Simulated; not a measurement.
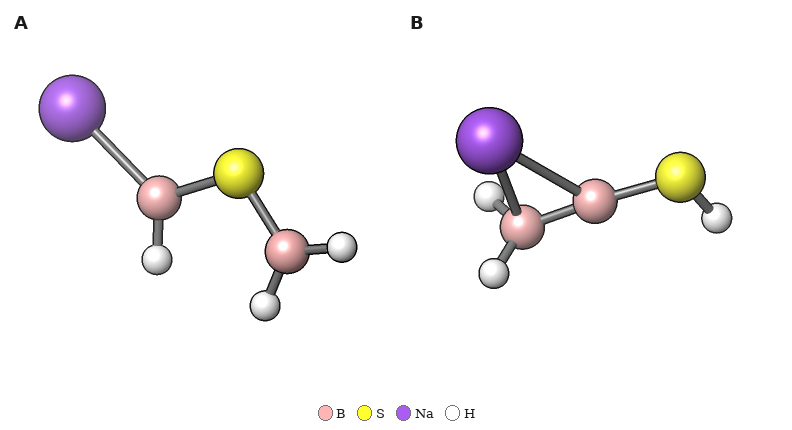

2 stationary structures of one formula. Geometries: PBE0-D4/def2-TZVP. Electronic energies: RHF-CCSD(T) (frozen core)/def2-TZVPP, without zero-point energy. No frequency run is at hand to confirm each as a minimum. Each is one conformer, not always the lowest.

### Rank them by energy, lowest first.

B is lowest (Cs); A lies 0.286 eV above it (Cs).

Give E(B) − E(A) in eV at these levels too: PBE0-D4/def2-TZVP; B3LYP-D4/def2-TZVPP; ωB97M-V/def2-TZVPP; PBE-D4/def2-TZVPP; r2SCAN-D4/def2-TZVPP; PBE0-D4/def2-TZVPP; RHF-CCSD(T) (frozen core)/def2-TZVPP.

```json
{"level": "PBE0-D4/def2-TZVP", "E(B) − E(A) (eV)": "−0.418"}
{"level": "B3LYP-D4/def2-TZVPP", "E(B) − E(A) (eV)": "−0.330"}
{"level": "ωB97M-V/def2-TZVPP", "E(B) − E(A) (eV)": "−0.299"}
{"level": "PBE-D4/def2-TZVPP", "E(B) − E(A) (eV)": "−0.524"}
{"level": "r2SCAN-D4/def2-TZVPP", "E(B) − E(A) (eV)": "−0.506"}
{"level": "PBE0-D4/def2-TZVPP", "E(B) − E(A) (eV)": "−0.427"}
{"level": "RHF-CCSD(T) (frozen core)/def2-TZVPP", "E(B) − E(A) (eV)": "−0.286"}
```

Timing: 14 timed runs behind this (inputs of 7 atoms) took 2.4 to 49 s of wall time each (median 4.6 s), on 2 threads of Arm Neoverse V2. Of these: PBE-D4/def2-TZVPP (2 runs), 2.4 s each; CCSD(T)/def2-TZVPP (2 runs), 45 to 49 s each. This isn't a like-for-like benchmark. The hosts were shared, and the program was a development build.
